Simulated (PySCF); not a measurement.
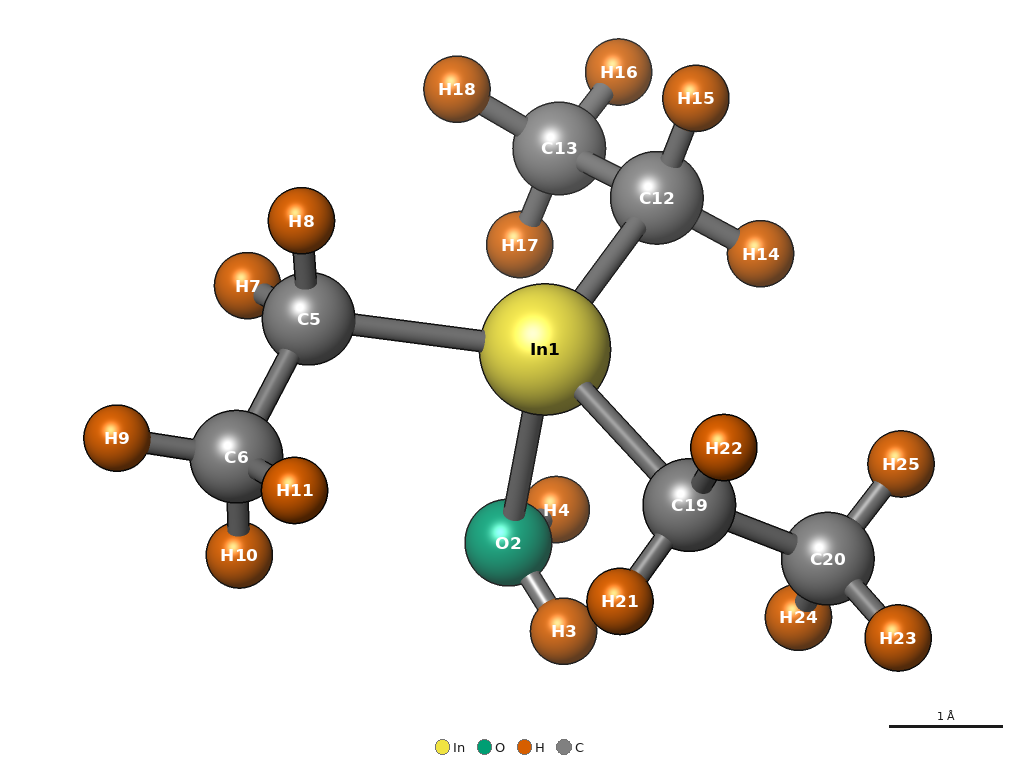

The computed structure is the end point of a PBE0-D3(BJ)/def2-SVP optimisation. No frequency run is at hand to confirm it as a minimum.

Give these bond angles: In1–O2–H3, In1–C5–C6, In1–C5–H7, In1–C12–H15, O2–In1–C5, O2–In1–C12, C5–C6–H9, C12–C13–H16, C12–C13–H18, C13–C12–H15, C20–C19–H21, C20–C19–H22.

```
      angle  degrees
  In1–O2–H3    107.7
  In1–C5–C6    114.1
  In1–C5–H7    107.4
In1–C12–H15    107.5
  O2–In1–C5     97.8
 O2–In1–C12     91.7
   C5–C6–H9    112.6
C12–C13–H16    112.9
C12–C13–H18    111.8
C13–C12–H15    110.1
C20–C19–H21    110.9
C20–C19–H22    110.0
```

Timing: the PBE0-D3(BJ)/def2-SVP geometry optimisation behind this (25 atoms in its input) took 8.1 min of wall time on one thread of Arm Neoverse V2, with a peak memory of 0.98 GiB. The host was shared, so the time is rough.
